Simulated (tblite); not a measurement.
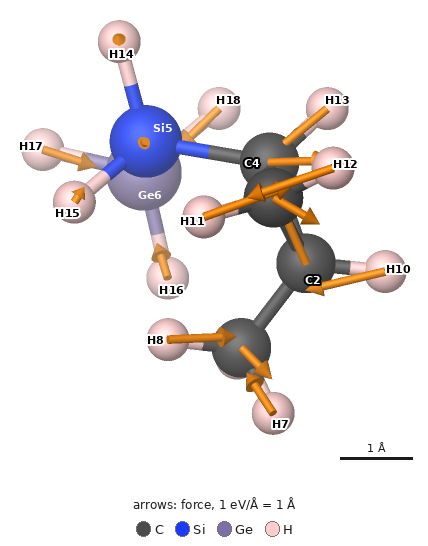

Starting geometry of C₄H₁₂GeSi with the computed forces as orange arrows. The picture is a ball-and-stick view, seen from a free direction.

Computed with tblite, GFN2-xTB geometry optimisation, gas phase. 

> Is this structure relaxed? If not, where do the atoms go?

It isn't relaxed: the largest force vector, on an H atom, is 1.33 eV/Å. The final displacements have little in common with the starting forces (cosine between the two patterns 0.21). The energy falls by 11.0 kcal/mol in 187 geometry steps. The largest move after the best rigid fit is that of an H atom, 1.28 Å. By element the largest moves are H 1.28 Å, C 0.35 Å, Ge 0.28 Å, Si 0.15 Å. Near-neighbour distances that change, for instance: Ge–H 1.556 → 1.502 Å, C–H 1.127 → 1.085 Å, C–C 1.525 → 1.493 Å, Ge–H 1.535 → 1.503 Å. Among the angles between lasting bonds that change: H–C–H 120.8° → 113.4°, H–Ge–H 109.8° → 102.7°, Si–Ge–H 109.1° → 115.9°. Among other motions, torsion angles change about Ge–Si by about 35°. Cost: 4.6 s on 1 thread of Intel(R) Xeon(R) Processor @ 2.50GHz, on a shared host.
